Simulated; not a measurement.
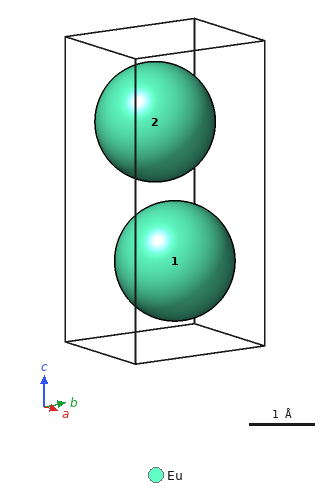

The starting structure (spheres-only view of the cell of the calculation, seen slightly off an axis; atoms are numbered from 1 in the order of the input). An atom can appear more than once, as a periodic image.

## Geometry relaxation of Eu (part 1 of 2)

The run: geometry relaxation of Eu (2 atoms in the cell). Method and program: DFT, PBE, all-electron LAPW, scalar-relativistic, spin-polarised.

It belongs to a series of runs on one base structure; here: hcp relaxed under pressure, LAPW. Figures and captions count atoms from 1; the log counts them from 0 in places.

**Input file**
```yaml
crystal:
  lattice:
    - [3.132586024, 0.0, 0.0]
    - [-1.566293012, 2.7128990763, 0.0]
    - [0.0, 0.0, 4.7609440554]
  atoms:
    - { symbol: Eu, position: [0.3333333333, 0.6666666667, 0.25], spin: 7.0 }
    - { symbol: Eu, position: [0.6666666667, 0.3333333333, 0.75], spin: 7.0 }
magnetization:
  spin_polarized: true
kpoints:
  mp_grid: { grid: [14, 14, 8] }
scf:
  occupations: { method: fermi_dirac, width: 0.08 }
hamiltonian:
  xc: pbe
  pseudopotentials: { kind: all_electron, lapw: { basis_error: 0.0005 } }
output:
  forces: true
  stress: true
  eigenvalues: true
relax:
  f_tol: 0.005
  max_steps: 12
  cell: { p_target: 34.0, stress_tol: 0.03 }
```

Run as:
```bash
dft run input.yaml --threads 2 --pin off --max-ram 7168MiB --backend cpu --events-out ev --progress --plain --runs-dir out
```

**The program's output**
```
The last accepted step is kept in [file] (removed where the run ends without a failure and the disk answers)
LAPW: plane waves up to 9.220 Å⁻¹, error target 5.0e-4 eV per atom; small_component_spin mean_spin; Eu in spheres of 1.450 Å, 35 of its electrons in bands, Dirac shells [] (how accurate: hamiltonian.pseudopotentials.lapw.basis_error, Limitations)
Engine: dft, aarch64-unknown-linux-gnu
Pseudopotentials: kind: all_electron
Pseudopotential: Eu, LAPW, valence charge 35, lapw/all_electron/scalar/gaussian/Eu, Koelling and Harmon's equation, gaussian nucleus
Functional definition: PBE
  parameter kappa = 0.804
  parameter beta = 0.06672455060314922
  exchange = pbe_x(kappa = kappa, mu = beta*pi^2/3)
  correlation = pbe_c(beta = beta)
Crystal: 2 atoms, lattice volume = 40.460 Å³
Basis set: ecut = 323.8828937308929 eV, 535 PW (Γ), exchange–correlation at level 2
Bands: 51, of which v1, the nominal top of the filled ones, is band 35 counted from 1 (34 counted from 0)
Symmetry: 24 space group operations
Space group: P63/mmc (ITA 194), of the structure as read, at distance tolerance 3.4e-5 Å
Magnetic group: BNS 194.263 (UNI 1493), of the structure as read, at distance tolerance 3.4e-5 Å
k-points: 120 of 1568
Non-local potential: Eu, projectors of the file, none
Initial density: superposition of atomic densities (chi_scale 0.1, normalization cell)
Starting moments: Σ|m| = 14 μB on 2 of 2 sites
Initial wavefunctions: plane waves of lowest kinetic energy (no species holds an atomic orbital)
Functional: x = pbe(κ = 0.804, μ = 0.2195149727645171), c = pbe(β = 0.06672455060314922)
iter 1 solved again at ethr=7.77e-5 eV; its pass at ethr=1.00e-1 eV (dr2=5.44e-2 eV) is discarded
SCF iter   1: F=—  HF=-590136.957111 eV  |F-HF|=—  |Δ(HF+E_count)|=         —  Δρ=7.72e-3 (↑7.72e-3 ↓5.94e-3)  dr2=5.43e-2  dr2_m=4.18e-3  M=14.120 μB ∫|m|=14.120 μB  β_m=0.30  ethr=7.77e-5  ⟨swp⟩=3.0  Hψ=79614  notcnv=0
Mixer restart at iter 1: flushing history
preconditioner: auto → Kerker (q_TF=auto, 2.989 Å⁻¹)  [metal: Δε(μ)=0.010 eV  Ē_g=12.660 eV  σ=0.080 eV  W_gap=0.03  n_scr=22 (ndim 8)  ℏωp=32.0 eV  f_vac=0.000  D(μ)=1.48/eV (n_scr^D=8)]
spin=Collinear: Kerker preconditioning applied to the charge; magnetization (m = ρ↑ − ρ↓) channel mixes plain (no charge-response kernel on spin).
SCF iter   2: F=—  HF=-590138.546104 eV  |F-HF|=—  |Δ(HF+E_count)|=    1.59e0  Δρ=5.25e-3 (↑5.25e-3 ↓4.60e-3)  dr2=2.58e-2  dr2_m=3.05e-3  M=14.195 μB ∫|m|=14.195 μB  β_m=0.37  ethr=7.76e-5  ⟨swp⟩=3.0  Hψ=41101  notcnv=0
SCF iter   3: F=—  HF=-590139.200810 eV  |F-HF|=—  |Δ(HF+E_count)|=   6.55e-1  Δρ=3.73e-3 (↑3.73e-3 ↓2.99e-3)  dr2=1.21e-2  dr2_m=1.62e-3  M=14.230 μB ∫|m|=14.230 μB  β_m=0.51  ethr=3.69e-5  ⟨swp⟩=3.0  Hψ=40521  notcnv=0
SCF iter   4: F=—  HF=-590139.709578 eV  |F-HF|=—  |Δ(HF+E_count)|=         —  Δρ=2.96e-3 (↑2.96e-3 ↓1.26e-3)  dr2=6.25e-3  dr2_m=6.28e-4  M=14.228 μB ∫|m|=14.228 μB  β_m=0.51  ethr=1.74e-5  ⟨swp⟩=3.0  Hψ=40409  notcnv=0
the basis was enlarged: its passes take 1.9 MiB over the memory plan, 2 of 2 planned eigensolver slots
SCF iter   5: F=—  HF=-590139.841249 eV  |F-HF|=—  |Δ(HF+E_count)|=   1.32e-1  Δρ=2.30e-3 (↑2.30e-3 ↓9.03e-4)  dr2=3.79e-3  dr2_m=3.77e-4  M=14.224 μB ∫|m|=14.224 μB  β_m=0.75  ethr=8.93e-6  ⟨swp⟩=3.0  Hψ=38907  notcnv=0
SCF iter   6: F=—  HF=-590139.956378 eV  |F-HF|=—  |Δ(HF+E_count)|=   1.15e-1  Δρ=1.00e-3 (↑1.00e-3 ↓5.69e-4)  dr2=1.03e-3  dr2_m=3.07e-5  M=14.189 μB ∫|m|=14.189 μB  β_m=0.66  ethr=5.41e-6  ⟨swp⟩=3.0  Hψ=38143  notcnv=0
iter 7 solved again at ethr=6.96e-8 eV; its pass at ethr=1.46e-6 eV (dr2=4.88e-5 eV) is discarded
SCF iter   7: F=—  HF=-590139.968312 eV  |F-HF|=—  |Δ(HF+E_count)|=   1.19e-2  Δρ=3.11e-4 (↑2.63e-4 ↓3.11e-4)  dr2=4.88e-5  dr2_m=2.04e-5  M=14.179 μB ∫|m|=14.179 μB  β_m=0.83  ethr=6.96e-8  ⟨swp⟩=2.0  Hψ=61353  notcnv=0
SCF iter   8: F=—  HF=-590139.969157 eV  |F-HF|=—  |Δ(HF+E_count)|=   8.45e-4  Δρ=1.30e-4 (↑9.67e-5 ↓1.30e-4)  dr2=1.41e-5  dr2_m=2.02e-6  M=14.177 μB ∫|m|=14.177 μB  β_m=0.92  ethr=6.96e-8  ⟨swp⟩=3.0  Hψ=37709  notcnv=0
SCF iter   9: F=—  HF=-590139.969265 eV  |F-HF|=—  |Δ(HF+E_count)|=   1.08e-4  Δρ=2.83e-5 (↑2.70e-5 ↓2.83e-5)  dr2=4.33e-7  dr2_m=1.81e-7  M=14.176 μB ∫|m|=14.176 μB  β_m=0.96  ethr=2.02e-8  ⟨swp⟩=3.0  Hψ=36905  notcnv=0
SCF iter  10: F=—  HF=-590139.969270 eV  |F-HF|=—  |Δ(HF+E_count)|=   5.03e-6  Δρ=1.02e-5 (↑1.02e-5 ↓8.17e-6)  dr2=1.86e-8  dr2_m=2.47e-8  M=14.176 μB ∫|m|=14.176 μB  β_m=0.98  ethr=6.18e-10  ⟨swp⟩=3.0  Hψ=37752  notcnv=0
SCF iter  11: F=—  HF=-590139.969271 eV  |F-HF|=—  |Δ(HF+E_count)|=   1.32e-6  Δρ=4.50e-6 (↑4.50e-6 ↓3.20e-6)  dr2=3.81e-9  dr2_m=4.34e-9  M=14.176 μB ∫|m|=14.176 μB  β_m=0.99  ethr=2.66e-11  ⟨swp⟩=3.0  Hψ=37856  notcnv=0
SCF iter  12: F=—  HF=-590139.969272 eV  |F-HF|=—  |Δ(HF+E_count)|=   3.74e-7  Δρ=4.49e-7 (↑4.49e-7 ↓4.14e-7)  dr2=6.41e-11  dr2_m=5.56e-11  M=14.176 μB ∫|m|=14.176 μB  β_m=0.99  ethr=1.24e-11 (applied; sched 5.44e-12)  ⟨swp⟩=3.0  Hψ=37807  notcnv=0
SCF iter  13: F=-590139.969272 eV  HF=-590139.969272 eV  |F-HF|=1.40e-8  |Δ(HF+E_count)|=   3.84e-9  Δρ=1.23e-6 (↑1.23e-6 ↓5.20e-7)  dr2=3.97e-10  dr2_m=2.13e-10  M=14.176 μB ∫|m|=14.176 μB  ethr=1.11e-11 (applied; sched 1.00e-12)  ⟨swp⟩=2.0  Hψ=35467  notcnv=0
SCF 1 converged in 13 iterations: F = -590139.969272 eV  dr2 = 3.97e-10
relax step   1: F+E_penalty+E_count = -590139.96927155 eV  Δ(F+E_penalty+E_count) = +0.000e0 eV  max|allowed force component| = 1.110e-16 eV/Å  Δτ_max = 0.0000 Å  P = +34.167 GPa  Ω = 40.460 Å³  (13 SCF iters, accepted)
Crystal: 2 atoms, lattice volume = 40.608 Å³
Basis set: ecut = 323.0961601992546 eV, 535 PW (Γ), exchange–correlation at level 2
Initial density: handed on by an earlier stage of this run
Starting moments: Σ|m| = 14 μB on 2 of 2 sites; this step starts from the density that it was given
Initial wavefunctions: those handed on with the density
iter 1 solved again at ethr=2.27e-7 eV; its pass at ethr=1.00e-1 eV (dr2=1.59e-4 eV) is discarded
SCF iter   1: F=—  HF=-590139.999909 eV  |F-HF|=—  |Δ(HF+E_count)|=         —  Δρ=7.26e-4 (↑7.26e-4 ↓3.47e-4)  dr2=1.42e-4  dr2_m=7.85e-5  M=14.204 μB ∫|m|=14.204 μB  β_m=0.65  ethr=2.27e-7  ⟨swp⟩=4.0  Hψ=62014  notcnv=0
preconditioner: auto → Kerker (q_TF=auto, 2.987 Å⁻¹)  [metal: Δε(μ)=0.005 eV  Ē_g=12.903 eV  σ=0.080 eV  W_gap=0.01  n_scr=22 (ndim 8)  ℏωp=31.9 eV  f_vac=0.000  D(μ)=2.20/eV (n_scr^D=22)]
spin=Collinear: Kerker preconditioning applied to the charge; magnetization (m = ρ↑ − ρ↓) channel mixes plain (no charge-response kernel on spin).
SCF iter   2: F=—  HF=-590139.998925 eV  |F-HF|=—  |Δ(HF+E_count)|=   9.84e-4  Δρ=4.25e-4 (↑4.25e-4 ↓1.50e-4)  dr2=5.59e-5  dr2_m=1.83e-5  M=14.184 μB ∫|m|=14.184 μB  β_m=0.27  ethr=2.02e-7  ⟨swp⟩=3.0  Hψ=37804  notcnv=0
iter 3 solved again at ethr=2.85e-9 eV; its pass at ethr=7.98e-8 eV (dr2=1.99e-6 eV) is discarded
SCF iter   3: F=—  HF=-590139.998344 eV  |F-HF|=—  |Δ(HF+E_count)|=   5.81e-4  Δρ=6.50e-5 (↑6.50e-5 ↓5.42e-5)  dr2=1.99e-6  dr2_m=9.24e-7  M=14.192 μB ∫|m|=14.192 μB  β_m=0.48  ethr=2.85e-9  ⟨swp⟩=2.0  Hψ=61277  notcnv=0
SCF iter   4: F=—  HF=-590139.999493 eV  |F-HF|=—  |Δ(HF+E_count)|=   1.15e-3  Δρ=6.91e-5 (↑6.91e-5 ↓3.75e-5)  dr2=4.33e-7  dr2_m=8.79e-7  M=14.189 μB ∫|m|=14.189 μB  β_m=0.68  ethr=2.85e-9  ⟨swp⟩=3.3  Hψ=37958  notcnv=0
SCF iter   5: F=—  HF=-590139.999944 eV  |F-HF|=—  |Δ(HF+E_count)|=   4.51e-4  Δρ=9.06e-5 (↑9.06e-5 ↓4.19e-5)  dr2=1.14e-6  dr2_m=1.37e-6  M=14.187 μB ∫|m|=14.187 μB  β_m=0.84  ethr=6.19e-10  ⟨swp⟩=3.5  Hψ=38529  notcnv=0
SCF iter   6: F=—  HF=-590140.000262 eV  |F-HF|=—  |Δ(HF+E_count)|=   3.18e-4  Δρ=9.62e-5 (↑9.62e-5 ↓4.16e-5)  dr2=1.92e-6  dr2_m=1.39e-6  M=14.185 μB ∫|m|=14.185 μB  β_m=0.92  ethr=6.19e-10  ⟨swp⟩=3.4  Hψ=38232  notcnv=0
SCF iter   7: F=—  HF=-590140.000481 eV  |F-HF|=—  |Δ(HF+E_count)|=   2.18e-4  Δρ=7.05e-5 (↑7.05e-5 ↓2.95e-5)  dr2=1.34e-6  dr2_m=6.93e-7  M=14.183 μB ∫|m|=14.183 μB  β_m=0.96  ethr=6.19e-10  ⟨swp⟩=3.2  Hψ=38223  notcnv=0
SCF iter   8: F=—  HF=-590140.000551 eV  |F-HF|=—  |Δ(HF+E_count)|=   7.09e-5  Δρ=5.26e-5 (↑5.26e-5 ↓2.21e-5)  dr2=7.80e-7  dr2_m=3.83e-7  M=14.183 μB ∫|m|=14.183 μB  β_m=0.93  ethr=6.19e-10  ⟨swp⟩=3.0  Hψ=37818  notcnv=0
SCF iter   9: F=—  HF=-590140.000596 eV  |F-HF|=—  |Δ(HF+E_count)|=   4.42e-5  Δρ=2.89e-5 (↑2.89e-5 ↓1.21e-5)  dr2=2.39e-7  dr2_m=1.16e-7  M=14.182 μB ∫|m|=14.182 μB  β_m=0.81  ethr=6.19e-10  ⟨swp⟩=3.0  Hψ=37812  notcnv=0
SCF iter  10: F=—  HF=-590140.000616 eV  |F-HF|=—  |Δ(HF+E_count)|=   2.06e-5  Δρ=6.80e-6 (↑6.80e-6 ↓2.81e-6)  dr2=1.50e-8  dr2_m=6.29e-9  M=14.181 μB ∫|m|=14.181 μB  β_m=0.83  ethr=3.42e-10  ⟨swp⟩=3.0  Hψ=37814  notcnv=0
SCF iter  11: F=—  HF=-590140.000618 eV  |F-HF|=—  |Δ(HF+E_count)|=   1.70e-6  Δρ=1.27e-6 (↑1.27e-6 ↓5.38e-7)  dr2=6.63e-10  dr2_m=2.14e-10  M=14.181 μB ∫|m|=14.181 μB  β_m=0.91  ethr=2.15e-11  ⟨swp⟩=3.0  Hψ=37844  notcnv=0
SCF iter  12: F=-590140.000618 eV  HF=-590140.000618 eV  |F-HF|=3.12e-8  |Δ(HF+E_count)|=   6.73e-8  Δρ=1.82e-6 (↑1.82e-6 ↓7.88e-7)  dr2=9.13e-10  dr2_m=4.80e-10  M=14.181 μB ∫|m|=14.181 μB  ethr=1.17e-11 (applied; sched 1.00e-12)  ⟨swp⟩=2.5  Hψ=35908  notcnv=0
SCF 2 converged in 12 iterations: F = -590140.000618 eV  dr2 = 9.13e-10
relax step   2: F+E_penalty+E_count = -590140.00061801 eV  Δ(F+E_penalty+E_count) = -3.135e-2 eV  max|allowed force component| = 3.701e-17 eV/Å  Δτ_max = 0.0000 Å  P = +33.764 GPa  Ω = 40.608 Å³  (12 SCF iters, rejected (line search))
Crystal: 2 atoms, lattice volume = 40.522 Å³
Basis set: ecut = 323.5544588842724 eV, 535 PW (Γ), exchange–correlation at level 2
iter 1 solved again at ethr=7.76e-8 eV; its pass at ethr=1.00e-1 eV (dr2=5.43e-5 eV) is discarded
```

Cost: the run behind this (2 atoms in its input) took 5.3 min of wall time on 2 threads of Arm Neoverse V2, with a peak memory of 1.1 GiB. The host was shared with other jobs. The program was a development build.
